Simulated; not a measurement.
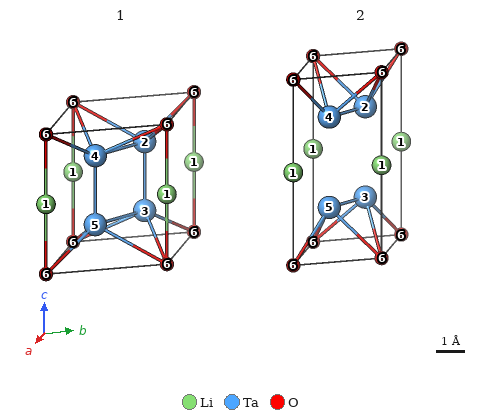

Two geometries of solid LiTa$_{4}$O (a generated structure, set up in P6/mmm) (coarse preliminary run), drawn at one scale. One is the start of a relaxation, the other its converged end. A ball-and-stick model of the cell of the calculation, seen slightly off an axis.

Theory: DFT PBE, scalar-relativistic, plane waves, PAW. (plane-wave cutoff 420 eV; k-point mesh 6 × 6 × 4; occupations gaussian; smearing width 0.1 eV; no spin polarisation; cell and atoms relaxed; force threshold 0.04 eV/Å; at most 70 steps)

Question: Which of the two is the end point?

Answer: Structure 1 is the relaxed one. The energy falls by 4302 meV per atom in 13 accepted moves (16 points after the start). The largest force component goes from 0.12 to 0.017 eV/Å. The pressure goes from 162.02 to 0.04 GPa. The line search rejected the trial step at point 9 of the run, counted from 0. At 2 points the geometry stayed and the basis and grid were re-selected for the new cell (energy shift of 149 meV per atom at most each time). The largest moves relative to the cell, 0.018 Å, are those of Ta2, Ta3, Ta4 and Ta5. Ta4 goes along +c. Li and O stay in place. The volume changes by +41.2 %, with a = b 3.426 → 4.696 Å (+37.0 %), c 7.123 → 5.355 Å (−24.8 %). Near-neighbour distances that change, for instance: Ta2–Ta3 3.657 → 2.715 Å, Li1–O6 3.561 → 2.678 Å, Ta2–Ta3 (another image) 3.466 → 2.641 Å, Ta2–Ta4 1.978 → 2.711 Å. The space group stays P6/mmm (No. 191).

Time and hardware: the PBE cell relaxation behind this (6 atoms in its input) took 62 s on one thread of Arm Neoverse V2, with a peak memory of 0.39 GiB. The command was `dft run input.yaml --threads 1 --pin off --max-ram 2560MiB --backend cpu --events-out ev --progress --plain --runs-dir out`. The host was shared, and the program was a development build.
